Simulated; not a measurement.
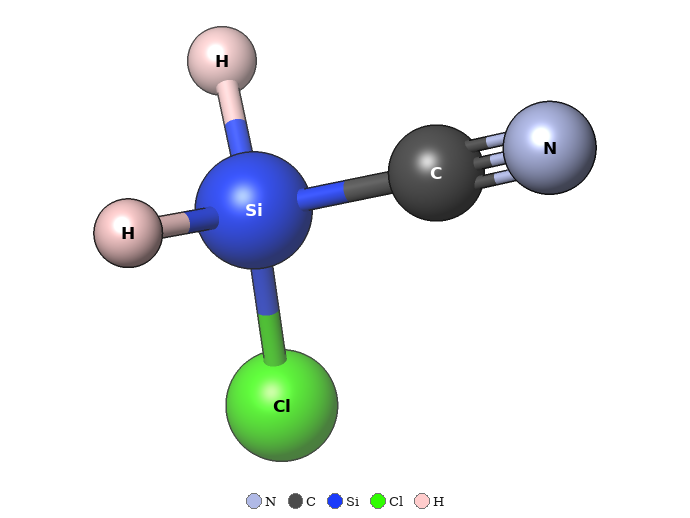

Source: calculation with the program.

Orthographic view. Atoms fade into the background with distance from the viewer. Geometry: relaxed with PBE0-D4/def2-TZVP with one coordinate held away from its value at the minimum.

**Give the standard InChI.**

InChI=1S/CH2ClNSi/c2-4-1-3/h4H2

The run behind this (6 atoms in its input) took 13 s (wall time) on 2 threads of Arm Neoverse V2. The host was shared, so the time is rough. The program was a development build.
